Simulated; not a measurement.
Run report: Pt, geometry relaxation

The run: geometry relaxation of Pt (10 atoms in the cell). Method and program: DFT PBE, scalar-relativistic, plane waves, PAW.

The structure was built on a prototype by a generator; it need not be a known phase. The run did not end well. It belongs to a series of runs on one base structure; here: stacking ABACBCABCB. Figures and captions count atoms from 1; the log counts them from 0 in places.

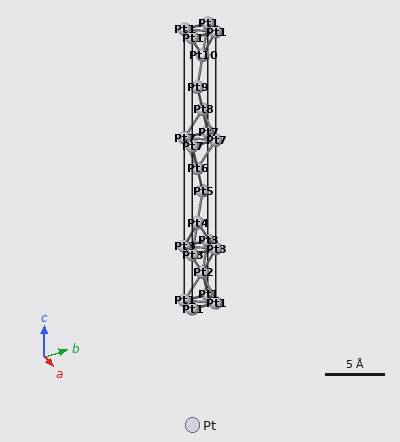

Figure 1. The structure as given in the input (ball-and-stick view of the cell of the calculation, seen slightly off an axis; atoms are numbered from 1 in the order of the input).

### Input file
```yaml
crystal:
  lattice:
    - [2.7588687708, 0.0, 0.0]
    - [-1.3794343854, 2.3892504412, 0.0]
    - [0.0, 0.0, 23.9002796525]
  atoms:
    - { symbol: Pt, position: [0.0, 0.0, 0.0] }
    - { symbol: Pt, position: [0.3333333333, 0.6666666667, 0.1] }
    - { symbol: Pt, position: [0.0, 0.0, 0.2] }
    - { symbol: Pt, position: [0.6666666667, 0.3333333333, 0.3] }
    - { symbol: Pt, position: [0.3333333333, 0.6666666667, 0.4] }
    - { symbol: Pt, position: [0.6666666667, 0.3333333333, 0.5] }
    - { symbol: Pt, position: [0.0, 0.0, 0.6] }
    - { symbol: Pt, position: [0.3333333333, 0.6666666667, 0.7] }
    - { symbol: Pt, position: [0.6666666667, 0.3333333333, 0.8] }
    - { symbol: Pt, position: [0.3333333333, 0.6666666667, 0.9] }
basis:
  ecutwfc: 420
kpoints:
  mp_grid: { grid: [18, 18, 2] }
hamiltonian:
  xc: pbe
scf:
  occupations: { method: gaussian, width: 0.1 }
output:
  forces: true
  stress: true
  eigenvalues: true
  populations: true
relax:
  adjacent_minimum: "off"
  f_tol: 0.01
  max_steps: 45
  cell: { stress_tol: 0.05 }
```

Launch command:
```bash
dft run input.yaml --threads 1 --pin off --max-ram 2560MiB --backend cpu --events-out ev --progress --plain --runs-dir out
```

### Log
```
Engine: dft, x86_64-unknown-linux-gnu
Pseudopotentials: kind: paw
Pseudopotential: Pt, paw, valence charge 18, recommended cutoff 420 eV (normal), Pt.paw
Functional definition: PBE
  parameter kappa = 0.804
  parameter beta = 0.06672455060314922
  exchange = pbe_x(kappa = kappa, mu = beta*pi^2/3)
  correlation = pbe_c(beta = beta)
Crystal: 10 atoms, lattice volume = 157.542 Å³
Basis set: ecut = 420 eV, 3061 PW (Γ), exchange–correlation on 40×40×320 points (8 copies of the dense FFT grid, shifted against one another)
Bands: 108, of which v1, the nominal top of the filled ones, is band 90 counted from 1 (89 counted from 0)
Symmetry: 6 space group operations
Space group: P3m1 (ITA 156), of the structure as read, at distance tolerance 5.4e-5 Å
k-points: 74 of 648 (time reversal used)
Non-local potential: Pt, projectors of the file, l = 0: 3, l = 1: 2, l = 2: 2, l = 3: 1
PAW form: soft (Blöchl's): semilocal exchange-correlation on the pseudo side does not see the compensation charge
PAW one-centre angular grid: Pt, 590 points (default); XC on 64 Gauss nodes
Initial density: superposition of atomic densities (neutral atoms: chi_scale 0, normalization atom), corrected by the library's trained network
Initial wavefunctions: pseudopotential atomic-orbital guess
Functional: x = pbe(κ = 0.804, μ = 0.2195149727645171), c = pbe(β = 0.06672455060314922)
SCF iter   1: F=—  HF=-125229.880325 eV  |F-HF|=—  |Δ(HF+E_count)|=         —  Δρ=6.12e-3  dr2=6.32e-2  ethr=1.77e-3  ⟨swp⟩=5.3  Hψ=26338  notcnv=0  defer=233
preconditioner: auto → Kerker (q_TF=auto, 2.790 Å⁻¹)  [metal: Δε(μ)=0.002 eV  Ē_g=8.434 eV  σ=0.100 eV  W_gap=0.01  n_scr=62 (ndim 8)  ℏωp=29.6 eV  f_vac=0.000  D(μ)=16.98/eV (n_scr^D=194)]
SCF iter   2: F=—  HF=-125229.887003 eV  |F-HF|=—  |Δ(HF+E_count)|=   6.68e-3  Δρ=3.07e-3  dr2=1.71e-2  ethr=3.51e-5  ⟨swp⟩=1.8  Hψ=10357  notcnv=0  defer=244
SCF iter   3: F=—  HF=-125229.888420 eV  |F-HF|=—  |Δ(HF+E_count)|=   1.42e-3  Δρ=3.73e-4  dr2=5.17e-4  ethr=9.49e-6  ⟨swp⟩=1.0  Hψ=7380  notcnv=0  defer=244
SCF iter   4: F=—  HF=-125229.888479 eV  |F-HF|=—  |Δ(HF+E_count)|=   5.88e-5  Δρ=7.60e-5  dr2=6.68e-5  ethr=2.87e-7  ⟨swp⟩=1.0  Hψ=7380  notcnv=0  defer=244
SCF iter   5: F=—  HF=-125229.888380 eV  |F-HF|=—  |Δ(HF+E_count)|=   9.82e-5  Δρ=2.14e-5  dr2=6.12e-6  ethr=3.71e-8  ⟨swp⟩=1.0  Hψ=7380  notcnv=0  defer=244
SCF iter   6: F=—  HF=-125229.888380 eV  |F-HF|=—  |Δ(HF+E_count)|=   9.38e-8  Δρ=5.65e-6  dr2=4.08e-7  ethr=3.40e-9  ⟨swp⟩=1.0  Hψ=7380  notcnv=0  defer=244
SCF iter   7: F=-125229.888380 eV  HF=-125229.888381 eV  |F-HF|=6.13e-9  |Δ(HF+E_count)|=   5.53e-9  Δρ=1.62e-6  dr2=8.96e-9  ethr=5.56e-11  ⟨swp⟩=8.3  Hψ=28181  notcnv=0
SCF 1 converged in 7 iterations: F = -125229.888380 eV  dr2 = 8.96e-9
  greatest PAW one-centre occupation: 1.000 electrons in one spin orbital (limit 2), on the Pt atom at site 8 (counted from 0), in its partial waves of l = 0
relax step   1: F+E_penalty+E_count = -125229.88838050 eV  Δ(F+E_penalty+E_count) = +0.000e0 eV  max|allowed force component| = 1.373e-1 eV/Å  Δτ_max = 0.0000 Å  P = -0.497 GPa  Ω = 157.542 Å³  (7 SCF iters, dr2 threshold 1.00e-7 eV, accepted)
Crystal: 10 atoms, lattice volume = 155.127 Å³
Basis set: ecut = 420 eV, 3065 PW (Γ), exchange–correlation on 40×40×320 points (8 copies of the dense FFT grid, shifted against one another)
Initial density: handed on by an earlier stage of this run
Initial wavefunctions: those handed on with the density
iter 1 solved again at ethr=3.30e-4 eV; its pass at ethr=3.10e-3 eV (dr2=5.95e-1 eV) is discarded
SCF iter   1: F=—  HF=-125229.942999 eV  |F-HF|=—  |Δ(HF+E_count)|=         —  Δρ=1.23e-2  dr2=5.89e-1  ethr=3.30e-4  ⟨swp⟩=1.7  Hψ=33007  notcnv=0
preconditioner: auto → Kerker (q_TF=auto, 2.797 Å⁻¹)  [metal: Δε(μ)=0.001 eV  Ē_g=8.579 eV  σ=0.100 eV  W_gap=0.00  n_scr=62 (ndim 8)  ℏωp=29.8 eV  f_vac=0.000  D(μ)=20.30/eV (n_scr^D=298)]
SCF iter   2: F=—  HF=-125229.930251 eV  |F-HF|=—  |Δ(HF+E_count)|=   1.27e-2  Δρ=6.04e-3  dr2=1.86e-1  ethr=3.27e-4  ⟨swp⟩=1.0  Hψ=7992  notcnv=0
SCF iter   3: F=—  HF=-125229.926089 eV  |F-HF|=—  |Δ(HF+E_count)|=   4.16e-3  Δρ=6.20e-4  dr2=1.07e-2  ethr=1.03e-4  ⟨swp⟩=1.0  Hψ=7992  notcnv=0
SCF iter   4: F=—  HF=-125229.926112 eV  |F-HF|=—  |Δ(HF+E_count)|=   2.34e-5  Δρ=2.35e-4  dr2=6.98e-4  ethr=5.93e-6  ⟨swp⟩=1.0  Hψ=7992  notcnv=0
SCF iter   5: F=—  HF=-125229.926095 eV  |F-HF|=—  |Δ(HF+E_count)|=   1.71e-5  Δρ=5.32e-5  dr2=1.27e-4  ethr=3.88e-7  ⟨swp⟩=1.0  Hψ=7992  notcnv=0
```

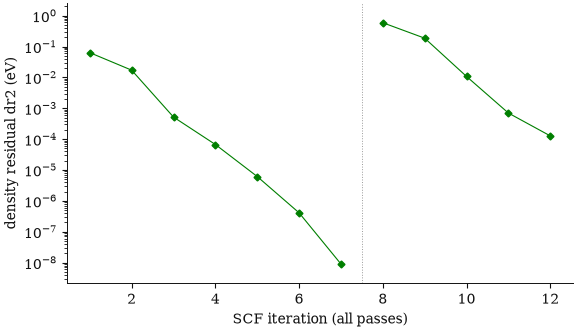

Figure 2. Convergence of the self-consistent field: density residual dr2 against the SCF iteration. Dotted lines part the SCF passes that the log prints in full.

### Outcome

```tsv
quantity	value
outcome	stopped at the time limit
space group (tolerance 0.01 Å)	P3m1 (156)
hardware	1 thread of Intel Xeon @ 2.50GHz (Skylake/Cascade Lake), 189 GiB of memory available, shared host
wall time	7.1 min
peak memory	1 GiB
```

### What went wrong

The run was cut off by its time limit, so the output is incomplete.
